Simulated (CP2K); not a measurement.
# PM6 run of FeSO3 (SMILES [O]=[Fe](=[O])(=[O])=[S])

What is the energy difference between two shapes of FeSO3 at PM6? 

Program for the calculation: CP2K 2026.2.

5 further runs of the same task are left out: 2 that didn't finish, 3 set aside as unsound or not needed.

### 1 Starting point

FeSO3 has 5 atoms, charge 0, and is taken as a singlet. As SMILES, `[O]=[Fe](=[O])(=[O])=[S]`. Geometry: a GFN2-xTB relaxation, a rough one for these elements and not checked as a minimum.

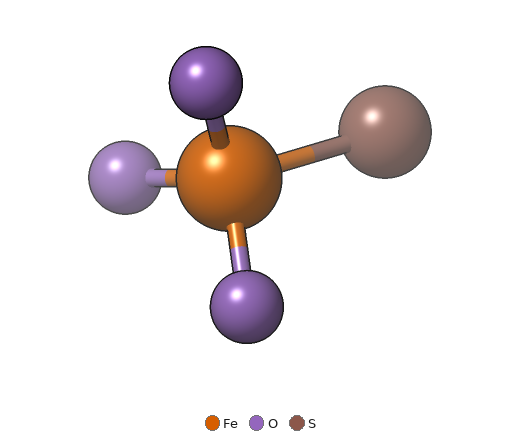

Viewed from a chosen angle; iron orange, oxygen purple, sulfur brown.

### 2 Energy and gradient at PM6

molecule.xyz reads:

```xyz
5

Fe     0.055180     0.094550     0.039410
O      0.043870     0.039280     1.520530
O      1.440900     0.063980    -0.485550
O     -0.677390     1.283920    -0.456220
S     -0.862560    -1.481730    -0.618160
```

job.inp reads:

```
&GLOBAL
    PROJECT job
    RUN_TYPE ENERGY_FORCE
    PRINT_LEVEL MEDIUM
&END GLOBAL
&FORCE_EVAL
    METHOD QS
    &DFT
        &QS
            METHOD PM6
            EPS_DEFAULT 1.0E-10
            &SE
                &COULOMB
                    CUTOFF [angstrom] 50
                    RC_RANGE [angstrom] 0
                &END COULOMB
                &EXCHANGE
                    CUTOFF [angstrom] 50
                    RC_RANGE [angstrom] 0
                &END EXCHANGE
            &END SE
        &END QS
        &POISSON
            PERIODIC NONE
            POISSON_SOLVER ANALYTIC
        &END POISSON
        &SCF
            SCF_GUESS ATOMIC
            EPS_SCF 1.0E-06
            MAX_SCF 40
            &OT
                MINIMIZER DIIS
                PRECONDITIONER FULL_ALL
            &END OT
            &OUTER_SCF
                EPS_SCF 1.0E-06
                MAX_SCF 10
            &END OUTER_SCF
        &END SCF
        &PRINT
            &MOMENTS
                PERIODIC F
                REFERENCE COM
                MAX_MOMENT 1
            &END MOMENTS
            &MO_CUBES
                NLUMO 5
                NHOMO -1
                WRITE_CUBE F
            &END MO_CUBES
            &HIRSHFELD OFF
            &END HIRSHFELD
        &END PRINT
    &END DFT
    &SUBSYS
        &CELL
            ABC 14.3 14.8 14.1
            PERIODIC NONE
        &END CELL
        &TOPOLOGY
            COORD_FILE_NAME molecule.xyz
            COORD_FILE_FORMAT XYZ
            &CENTER_COORDINATES
            &END CENTER_COORDINATES
        &END TOPOLOGY
    &END SUBSYS
    &PRINT
        &FORCES ON
        &END FORCES
    &END PRINT
&END FORCE_EVAL
```

Launch:

```console
$ OMP_NUM_THREADS=1 cp2k.psmp -i job.inp > job.out 2>&1
```

The log of the run:

```text
CP2K| version string:                                       CP2K version 2026.2
[...]
 GLOBAL| Method name                                                        CP2K
[...]
 GLOBAL| Run type                                                   ENERGY_FORCE
[...]
                             - Atoms:                                          5
[...]
                             - Spherical basis functions:                     30
[...]
 Number of electrons:                                                         32
[...]
     1 OT DIIS     0.15E+00    0.0     0.30475386       -50.3504866660 -5.04E+01
[...]
    30 OT DIIS     0.15E+00    0.0     0.00000084       -54.0377220963 -4.80E-10
  *** SCF run converged in    30 steps ***
  Core-core repulsion energy [eV]:                           2418.94070548132413
  Core Hamiltonian energy [eV]:                             -2437.50375412460289
  Two-electron integral energy [eV]:                        -2903.75630010386431
  Electronic energy [eV]:                                   -3889.38190417653459
  Total energy [eV]:                                        -1470.44119869521114
  Atomic reference energy [eV]:                              1474.89353547051633
  Heat of formation [kcal/mol]:                               102.67333330543583
[...]
 SE_DIPOLE| Moment [Debye]          1.48611666       2.55563575       1.06677099
 SE_DIPOLE| Derivative [a.u.]       0.00000000       0.00000000       0.00000000
 *** WARNING in qs_scf_post_se.F:140 :: Printing of MO cube files not ***
 *** implemented for Semi-Empirical method.                           ***
 ENERGY| Total FORCE_EVAL ( QS ) energy [hartree]            -54.037722096483222
 FORCES| Atomic forces [hartree/bohr]
 FORCES|   Atom     x               y               z               |f|
 FORCES|      1  4.36188540E-02  7.50609417E-02  3.13446753E-02   9.22997186E-02
 FORCES|      2 -1.94097095E-02 -3.52228189E-02  6.23727068E-02   7.42141385E-02
 FORCES|      3  5.21949948E-02 -3.39631601E-02 -4.04310417E-02   7.42460966E-02
 FORCES|      4 -5.63691684E-02  2.85573100E-02 -3.89185189E-02   7.42135717E-02
 FORCES|      5 -2.00349709E-02 -3.44322726E-02 -1.43678215E-02   4.23487397E-02
 FORCES| Sum    -2.77555756E-16 -1.11022302E-16 -1.11022302E-16
 FORCES| Total atomic force                                       3.18887286E-16
[...]
```

Run time: 1.4 s. Hardware: 1 thread of Intel Xeon 6975P-C (Granite Rapids), shared host; peak memory 0.19 GiB.

### 3 The distorted shape

molecule.xyz reads:

```xyz
5

Fe     0.042021     0.101538     0.024433
O      0.070685     0.103386     1.467027
O      1.347992     0.007390    -0.445304
O     -0.584420     1.290411    -0.396471
S     -0.849407    -1.424005    -0.578162
```

run.inp reads:

```
&GLOBAL
    PROJECT_NAME run
    RUN_TYPE ENERGY_FORCE
    PRINT_LEVEL MEDIUM
&END

&FORCE_EVAL
    METHOD Quickstep
    &DFT
        &QS
            METHOD PM6
            EPS_DEFAULT 1.0E-10
            &SE
                &COULOMB
                    CUTOFF [angstrom] 50
                    RC_RANGE [angstrom] 0
                &END
                &EXCHANGE
                    CUTOFF [angstrom] 50
                    RC_RANGE [angstrom] 0
                &END
            &END
        &END
        ! cluster boundary conditions
        &POISSON
            PERIODIC NONE
            POISSON_SOLVER ANALYTIC
        &END
        &SCF
            SCF_GUESS ATOMIC
            EPS_SCF 1.0E-06
            MAX_SCF 40
            &OT
                MINIMIZER DIIS
                PRECONDITIONER FULL_ALL
            &END
            &OUTER_SCF
                EPS_SCF 1.0E-06
                MAX_SCF 10
            &END
        &END
        ! extra output
        &PRINT
            &MOMENTS
                PERIODIC F
                REFERENCE COM
                MAX_MOMENT 1
            &END
            &MO_CUBES
                NLUMO 5
                NHOMO -1
                WRITE_CUBE F
            &END
            &HIRSHFELD OFF
            &END
        &END
    &END
    ! atoms, cell and kinds
    &SUBSYS
        &CELL
            ABC 14.2 14.7 14
            PERIODIC NONE
        &END
        &TOPOLOGY
            COORD_FILE_NAME molecule.xyz
            COORD_FILE_FORMAT XYZ
            &CENTER_COORDINATES
            &END
        &END
    &END
    &PRINT
        &FORCES ON
        &END
    &END
&END
```

Launch:

```console
$ OMP_NUM_THREADS=1 cp2k.psmp -i run.inp > run.out 2>&1
```

The log of the run:

```text
CP2K| version string:                                       CP2K version 2026.2
[...]
 GLOBAL| Method name                                                        CP2K
[...]
 GLOBAL| Run type                                                   ENERGY_FORCE
[...]
                             - Atoms:                                          5
[...]
                             - Spherical basis functions:                     30
[...]
 Number of electrons:                                                         32
[...]
     1 OT DIIS     0.15E+00    0.0     0.30532256       -50.1300374853 -5.01E+01
[...]
    33 OT DIIS     0.15E+00    0.0     0.00000094       -53.9812066826 -3.61E-10
  *** SCF run converged in    33 steps ***
  Core-core repulsion energy [eV]:                           2495.62297457261820
  Core Hamiltonian energy [eV]:                             -2434.54093159727063
  Two-electron integral energy [eV]:                        -3059.97075811115747
  Electronic energy [eV]:                                   -3964.52631065284959
  Total energy [eV]:                                        -1468.90333608023116
  Atomic reference energy [eV]:                              1474.89353547051633
  Heat of formation [kcal/mol]:                               138.13729050687203
[...]
 SE_DIPOLE| Moment [Debye]          1.13170193       1.82328387       1.14416458
 SE_DIPOLE| Derivative [a.u.]       0.00000000       0.00000000       0.00000000
 *** WARNING in qs_scf_post_se.F:140 :: Printing of MO cube files not ***
 *** implemented for Semi-Empirical method.                           ***
 ENERGY| Total FORCE_EVAL ( QS ) energy [hartree]            -53.981206682851479
 FORCES| Atomic forces [hartree/bohr]
 FORCES|   Atom     x               y               z               |f|
 FORCES|      1  9.39401486E-03  3.60950027E-02  4.62058121E-02   5.93807528E-02
 FORCES|      2 -2.20377366E-02 -3.30021717E-02  1.13810792E-01   1.20530915E-01
 FORCES|      3  1.39556066E-01 -4.59879584E-02 -7.60964713E-02   1.65473444E-01
 FORCES|      4 -9.38080109E-02  9.44912841E-02 -6.26596083E-02   1.47155605E-01
 FORCES|      5 -3.31043329E-02 -5.15961567E-02 -2.12605244E-02   6.48850533E-02
 FORCES| Sum     2.77555756E-16 -5.55111512E-16  6.66133815E-16
 FORCES| Total atomic force                                       9.10450574E-16
[...]
```

Wall time 1.6 s (1 thread of Intel Xeon 6975P-C (Granite Rapids), shared host); peak memory 0.18 GiB.

### 4 Outcome

At PM6:

| quantity | value |
| --- | --- |
| first shape: total energy | -54.03772 Eh |
| first shape: dipole moment | 3.14 D |
| first shape: heat of formation at this unrelaxed shape | 102.7 kcal/mol |
| first shape: largest force on an atom | 4.746 eV/Å |
| distorted shape: total energy | -53.98121 Eh |
| distorted shape: dipole moment | 2.43 D |
| distorted shape: heat of formation at this unrelaxed shape | 138.1 kcal/mol |
| distorted shape: largest force on an atom | 8.509 eV/Å |
| energy change with the atoms displaced | 1.538 eV |

In words: With the atoms displaced the energy rises by 1.54 eV (148 kJ/mol). The first shape isn't relaxed at this level, so the change isn't measured from a minimum. The largest force (first shape) is 4.75 eV/Å: the shape isn't a stationary point for this species at this level.
